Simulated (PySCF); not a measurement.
# C2N2Sm (Sm(NC)2): the cost of one run

Computed with PySCF 2.14.0. Level: PBE0, Sm lcecp-0-SVP with ECP52, N def2-SVP, C def2-SVP; scalar-relativistic core potentials, no spin–orbit coupling.

1 further run of the same task is left out (for a known fault of the program).

**1. Starting geometry**

5 atoms, charge 0, spin multiplicity 1.

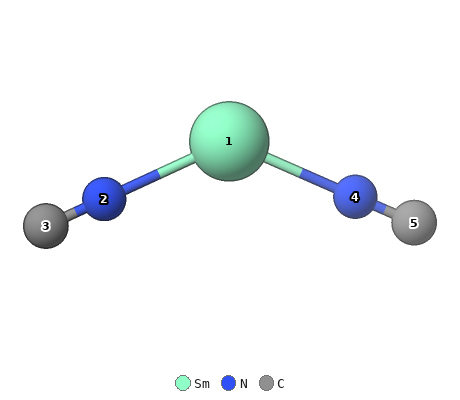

As it starts; samarium green, nitrogen blue, carbon grey; atoms are numbered from 1 in the order of the file.

Coordinates:

```
Sm    0.00000    0.00000    0.00000
N     2.30680    0.00000    1.03240
C     3.38390    0.00000    1.51440
N    -2.30680    0.00000    1.03240
C    -3.38390    0.00000    1.51440
```

Formal oxidation states: Sm +2. Each metal's 6 4f electrons lie in its core potential, so multiplicities, spins and levels count the valence alone.

**2. SCF at the start, singlet**

Contents of run.py (the lines that set the calculation):

```python
mol = gto.M(atom='''
Sm     0.00000     0.00000     0.00000
N      2.30680     0.00000     1.03240
C      3.38390     0.00000     1.51440
N     -2.30680     0.00000     1.03240
C     -3.38390     0.00000     1.51440''',
    basis={'Sm': 'lcecp-0-SVP', 'N': 'def2-SVP', 'C': 'def2-SVP'},
    ecp={'Sm': 'lcecp-0-SVP'},
    charge=0, spin=0)
mf = dft.RKS(mol, xc='PBE0')
mf.grids.atom_grid = (50, 194)  # f atoms: unpruned, at least (60, 302)
mf = mf.density_fit()  # fitting sets: Sm AutoAux, N def2-universal-JKFIT, C def2-universal-JKFIT
mf.conv_tol = 1e-08; mf.max_cycle = 55
mf.kernel(dm0)  # dm0: free metal ions and neutral atoms
```

Command:

```
$ OMP_NUM_THREADS=2 python run.py
```

What time and memory should one allow on 2 threads of Arm Neoverse V2, shared host?

About 2.4 s, with a peak of 0.43 GiB.
